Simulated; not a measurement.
System: InP, space group F-43m.

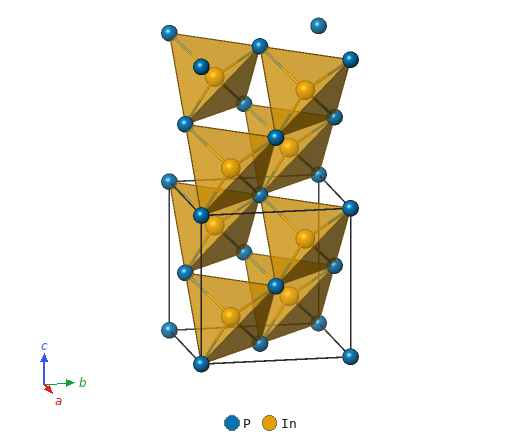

The structure (phosphorus blue, indium orange). Bonds to atoms that aren't drawn are left out. 1×1×2 conventional cells are drawn. Some periodic images of atoms are drawn too.

The structure is cubic, space group F-43m (No. 216). The conventional cell has a = 5.908 Å, b = 5.908 Å, c = 5.908 Å, α = 90.00°, β = 90.00°, γ = 90.00°. P has 4 In at 2.56 Å nearest. Nearest to In lie 4 P at 2.56 Å. Farther neighbours are not listed.

```
P In
1.0
     0.00000    2.95384    2.95384
     2.95384    0.00000    2.95384
     2.95384    2.95384    0.00000
P In
1 1
Direct
  0.00000 0.00000 0.00000
  0.25000 0.25000 0.25000
```

Method: DFT r2SCAN, scalar-relativistic, plane waves, PAW; PAW set soft_1. Run with cutoff 500 eV, 8×8×8 k-mesh, Gaussian occupations, smearing width 0.01 eV, band mesh 18×18×18, PAW set soft 1. The valence top is 3-fold degenerate, so holes have several branches whose masses depend on direction. Spin–orbit coupling, left out here, would split a branch off, which lowers the hole density of states and the p-type Seebeck coefficient. Semilocal functionals usually give gaps that are too small, and light masses that are too light along with them. Spin–orbit coupling is left out, which can shift and split bands of the heavier elements.

Give the electronic bands at this level of theory.

The 18 valence electrons fill 9 bands exactly, which allows a gap. On this path the gap is direct, 1.02 eV, with the valence top at Γ and the conduction bottom at Γ.

The electronic bands at the labelled points (eV, zero at the Fermi level of the run; v1 is the highest filled band, c1 the lowest empty one):

```tsv
point	v3	v2	v1	c1	c2	c3	c4
Γ	-0.51	-0.51	-0.51	0.51	3.91	3.91	3.91
X	-6.28	-2.84	-2.84	1.53	2.02	9.21	9.61
U	-6.13	-3.81	-2.46	2.13	4.18	7.42	7.44
jump to K	-6.13	-3.81	-2.46	2.13	4.18	7.42	7.44
Γ	-0.51	-0.51	-0.51	0.51	3.91	3.91	3.91
L	-6.26	-1.48	-1.48	1.28	4.63	4.63	6.98
W	-6.12	-3.47	-3.41	4.06	4.17	5.46	6.06
X	-6.28	-2.84	-2.84	1.53	2.02	9.21	9.61
```

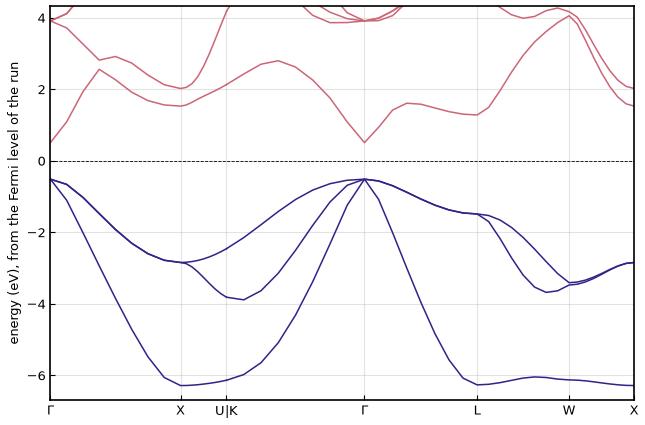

Electronic bands along the path; lines of filled and empty bands in two colours.

Wall times in the study that this comes from, which may hold more runs than are used here (InP, 2 atoms), all on 4 threads of AMD EPYC (Zen 3), shared host:

| run | level | k-mesh | cutoff | dense mesh | runs | wall time |
| --- | --- | --- | --- | --- | --- | --- |
| SCF | r2SCAN | 6×6×6 | 500 eV | – | 1 | 2.1 s |
| cell relaxation | r2SCAN | 8×8×8 | 500 eV | – | 2 | 5.9 to 12 s each |
| SCF, dense-mesh levels and bands, from a saved state | r2SCAN | 8×8×8 | 500 eV | 18×18×18 | 1 | 12 s |
| SCF and states at listed k-points, from a saved state | r2SCAN | 8×8×8 | 500 eV | – | 1 | 9.3 s |
| SCF | r2SCAN, spin-orbit | 8×8×8 | 500 eV | – | 1 | 12 s |
| SCF, dense-mesh levels and bands, from a saved state | r2SCAN, spin-orbit | 8×8×8 | 500 eV | 18×18×18 | 1 | 52 s |
| SCF and states at listed k-points, from a saved state | r2SCAN, spin-orbit | 8×8×8 | 500 eV | – | 1 | 40 s |
| SCF | PBEsol | 8×8×8 | 420 eV | – | 1 | 1.9 s |
| SCF, dense-mesh levels and bands, from a saved state | PBEsol | 8×8×8 | 420 eV | 18×18×18 | 1 | 7 s |
| SCF and states at listed k-points, from a saved state | PBEsol | 8×8×8 | 420 eV | – | 1 | 5.5 s |

Each time is that of one step. Some steps read the files of earlier runs, which need not all be listed here.

[Launcher and loader lines and one remark on files are left out of these logs.]

[Logs are printed without paths, hosts, clocks, repeated set-up lines and the standing remarks that a program may print on its own settings, such as how far it seeks lower states.]

[Hosts, paths, dates, database ids (printed as entryN), source tags and the programs' standing remarks are cut or masked in the printed files.]
